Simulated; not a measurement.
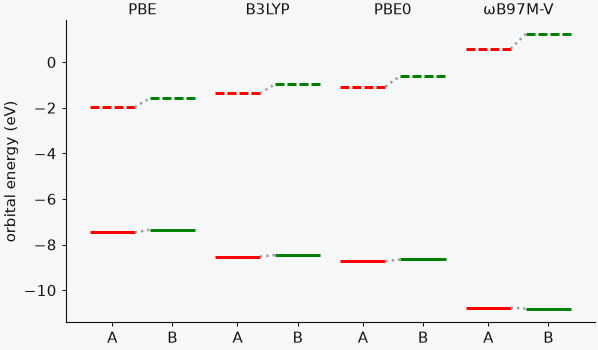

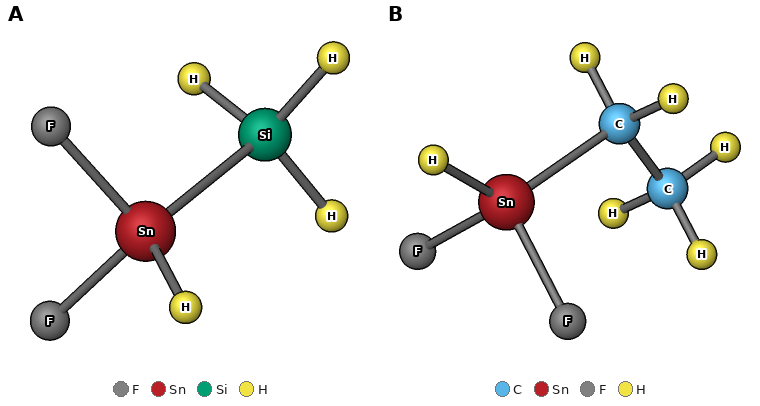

One change: A, SnSiH₄F₂ (SMILES [F][SnH]([F])[SiH3]), becomes B, C₂H₆F₂Sn (SMILES C[CH2][SnH]([F])[F]). SiH₃ on Sn is replaced by C₂H₅. HOMO (solid) and LUMO (dashed) computed in def2-TZVPP at PBE0-D4/def2-TZVP geometries, both minima by their frequencies, gas phase. Empty levels above zero depend strongly on the basis.

**What does the change do to HOMO and LUMO?**

PBE: the HOMO rises by 0.12 eV, the LUMO rises by 0.39 eV, and the separation goes from 5.49 to 5.76 eV. B3LYP: the HOMO rises by 0.07 eV, the LUMO rises by 0.40 eV, and the separation goes from 7.16 to 7.49 eV. PBE0: the HOMO rises by 0.08 eV, the LUMO rises by 0.47 eV, and the separation goes from 7.66 to 8.05 eV. ωB97M-V: the HOMO falls by 0.05 eV, the LUMO rises by 0.64 eV, and the separation goes from 11.35 to 12.04 eV.

**Do the functionals agree on the effect?**

Not on every direction; the HOMO shift lies between −0.05 and 0.12 eV and the LUMO shift between 0.39 and 0.64 eV, while the separations themselves differ by up to 6.3 eV between functionals.

Note: core potentials past krypton; spin-orbit coupling is left out, and with Sn it can shift these values; one conformer of each flexible molecule.
